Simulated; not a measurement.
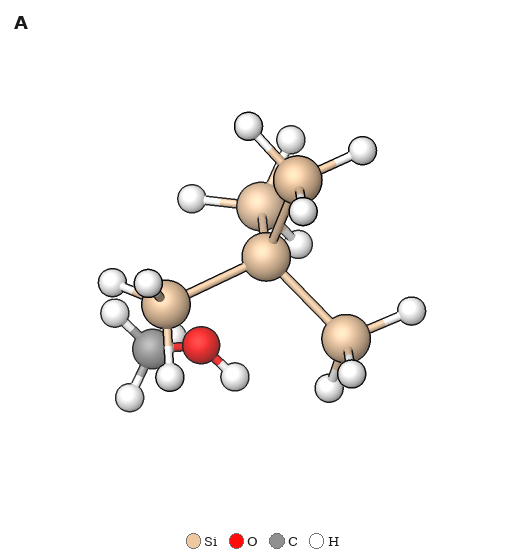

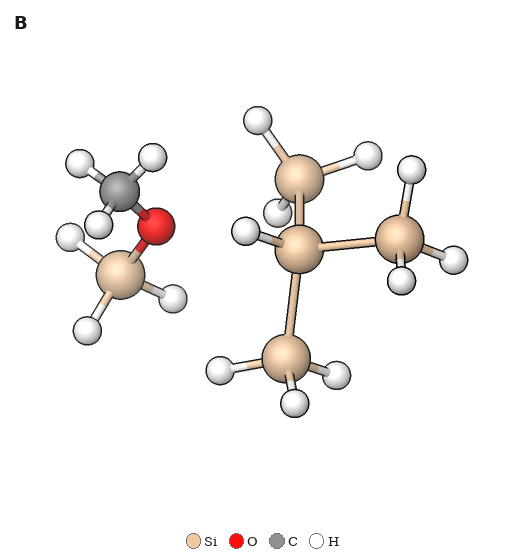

2 stationary structures of one formula. Geometries: PBE0-D4/def2-TZVP. Electronic energies: CCSD(T)/CBS (MP2 limit from def2-TZVPP and def2-QZVPP plus CCSD(T) − MP2), without zero-point energy. No frequency run is at hand to confirm each as a minimum. Each is one conformer, not always the lowest.

Which is lowest in energy, and by how much?

Answer. B is lowest (a minimum); A lies 15.1 kcal/mol above it.

Give E(B) − E(A) in kcal/mol at these levels too: RHF/STO-3G; PBE-QIDH (frozen core)/def2-TZVPP; BLYP-D4/def2-TZVPP; SPW92 (LDA)/def2-TZVPP; BHLYP-D4/def2-TZVPP; CCSD(T)/CBS (MP2 limit from def2-TZVPP and def2-QZVPP plus CCSD(T) − MP2); B3LYP-D4/def2-TZVPP; r2SCAN-D4/def2-TZVPP.

| level | E(B) − E(A) (kcal/mol) |
| --- | --- |
| RHF/STO-3G | −7.3 |
| PBE-QIDH (frozen core)/def2-TZVPP | −13.6 |
| BLYP-D4/def2-TZVPP | −15.0 |
| SPW92 (LDA)/def2-TZVPP | −11.0 |
| BHLYP-D4/def2-TZVPP | −17.2 |
| CCSD(T)/CBS (MP2 limit from def2-TZVPP and def2-QZVPP plus CCSD(T) − MP2) | −15.1 |
| B3LYP-D4/def2-TZVPP | −15.7 |
| r2SCAN-D4/def2-TZVPP | −13.7 |

Time and hardware: 14 of the runs behind this (inputs of 23 atoms) needed 0.51 to 3.9 s of wall time each (median 2.2 s), on 4 threads of AMD EPYC 7R13, plus one NVIDIA H100 GPU for 12 of the runs. The hosts and some GPUs were shared with other jobs. The program was a development build.
